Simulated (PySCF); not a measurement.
NMR shielding calculation of C₅H₃F₃O

The run: NMR shielding calculation of C₅H₃F₃O, SMILES FC1=C[C@H](F)C(F)=CO1. Method and program: GIAO LDA/pcseg-1 NMR shielding, non-relativistic, gas phase (PySCF 2.14.0).

Some settings of this run were made unusual or wrong on purpose. The geometry comes from this level: GFN2-xTB. Figures and captions count atoms from 1; the log counts them from 0 in places.

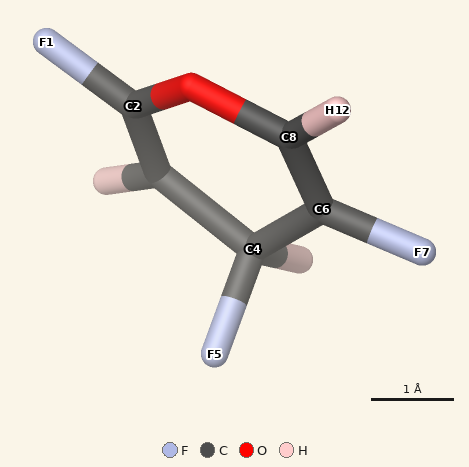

Fig. 1: The structure (stick view, seen at a tilt; atoms are numbered from 1 in the order of the input). Bond lengths as drawn: C–C 1.33 to 1.50 Å, C–F 1.33 to 1.40 Å, C–H 1.08 to 1.10 Å and C–O 1.34 to 1.36 Å.

**The input**
```
{"job": {"kind": "nmr", "xc": "LDA", "basis": "pcseg-1", "pop": true, "grid": 0, "scf": {"damp": 2.0, "max_cycle": 63}}, "charge": 0, "multiplicity": 1}
F     -1.435450     2.376501    -0.607395
C     -0.718384     1.300345    -0.297724
C     -1.242470     0.079834    -0.254039
C     -0.408072    -1.079268     0.186991
F     -0.741358    -1.410123     1.510247
C      1.030695    -0.670535     0.127564
F      1.940729    -1.656540     0.201416
C      1.431926     0.594740     0.026434
O      0.571119     1.632887    -0.122766
H     -2.291467    -0.069845    -0.437597
H     -0.602046    -1.998536    -0.380080
H      2.465976     0.899855     0.020923
```

The first line tells a small driver script what to run in PySCF; the rest is the geometry in Å.

Run on 1 CPU thread, shared host.

Launch command:
```bash
OMP_NUM_THREADS=1 python <driver script> task.json out
```

**Log**
```
final grid: 11640 points
cycle   1  E = -562.6059056745  dE =  1.502e+00  |g| = 7.283e-01  |ddm| = 3.908e+00
cycle   2  E = -562.3215029297  dE =  2.844e-01  |g| = 1.420e+00  |ddm| = 2.016e+00
cycle   3  E = -562.7005077767  dE = -3.790e-01  |g| = 1.702e-01  |ddm| = 1.409e+00
cycle   4  E = -562.7055200338  dE = -5.012e-03  |g| = 9.543e-02  |ddm| = 2.805e-01
cycle   5  E = -562.7070841694  dE = -1.564e-03  |g| = 4.074e-02  |ddm| = 1.235e-01
cycle   6  E = -562.7074469594  dE = -3.628e-04  |g| = 1.221e-02  |ddm| = 4.873e-02
cycle   7  E = -562.7074776991  dE = -3.074e-05  |g| = 4.533e-03  |ddm| = 1.494e-02
cycle   8  E = -562.7074823071  dE = -4.608e-06  |g| = 9.815e-04  |ddm| = 4.944e-03
cycle   9  E = -562.7074824995  dE = -1.924e-07  |g| = 2.721e-04  |ddm| = 1.198e-03
cycle  10  E = -562.7074825127  dE = -1.320e-08  |g| = 1.293e-04  |ddm| = 3.474e-04
cycle  11  E = -562.7074825161  dE = -3.363e-09  |g| = 4.306e-05  |ddm| = 1.343e-04
cycle  12  E = -562.7074825164  dE = -3.342e-10  |g| = 8.478e-06  |ddm| = 4.404e-05
converged SCF energy = -562.7074825164

GIAO shielding tensors (ppm)
atom      isotropic    diamagn.    paramagn.     s11        s22        s33       span
  0 F      256.265     471.038    -214.773    193.033    285.146    290.617     97.584
  1 C       25.724     250.298    -224.574    -50.838     61.725     66.284    117.122
  2 C      109.295     261.705    -152.410     51.764    110.678    165.442    113.679
  3 C      103.079     241.527    -138.448     64.057     86.203    158.978     94.921
  4 F      296.142     473.435    -177.293    197.634    290.418    400.373    202.739
  5 C       31.153     254.274    -223.121    -36.638     46.393     83.704    120.342
  6 F      326.258     472.068    -145.810    257.772    312.856    408.145    150.373
  7 C       60.270     254.608    -194.338     -8.192     72.033    116.969    125.161
  8 O      152.485     398.992    -246.506     29.981    156.263    271.213    241.233
  9 H       26.070      29.483      -3.413     22.661     27.608     27.939      5.278
 10 H       24.866      27.702      -2.836     22.420     24.541     27.637      5.217
 11 H       24.097      28.102      -4.005     21.078     24.887     26.326      5.248
```

**What the run reported**

```tsv
quantity	value
outcome	converged
total energy	−562.707483 hartree
HOMO	−6.56 eV
LUMO	−1.62 eV
dipole moment	1.56 D
isotropic shielding, F	256.3 to 326.3 ppm
isotropic shielding, C	25.7 to 109.3 ppm
isotropic shielding, O	152.5 ppm
isotropic shielding, H	24.1 to 26.1 ppm
wall time	67 s (CPU time 42 s; the host was busy)
peak memory	0.87 GiB
```

**Diagnosis**

Some settings of this run were drawn to be unusual or wrong; see grid = 0. It converged; results that depend on the unusual settings are not reference values.
